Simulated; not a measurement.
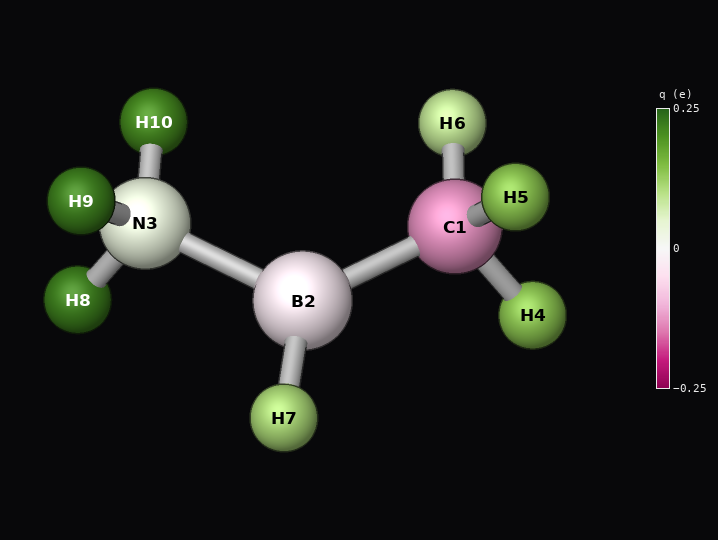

Atoms are coloured by their Mulliken charges. Charge +1, singlet. The computed structure is the end point of a PBE-D4/def2-SVP optimisation. No frequency run is at hand to confirm it as a minimum. Method: RKS PBE-D4/def2-SVP.

Which atom carries the highest charge (most positive or least negative)?

Answer. H8, H9 (0.22 e).

And the lowest?

Answer. C1 (−0.13 e).

Give the Mulliken charges atom by atom.

```tsv
atom	value (e)
C1	−0.13
B2	−0.03
N3	0.03
H4	0.14
H5	0.14
H6	0.09
H7	0.11
H8	0.22
H9	0.22
H10	0.21
```

Mulliken values depend strongly on the basis set and can even reverse the polarity of a bond.

The run behind this (10 atoms in its input) needed 24 s of wall time on 2 threads of Arm Neoverse V1. The host was shared, so the time is rough. The program was a development build.
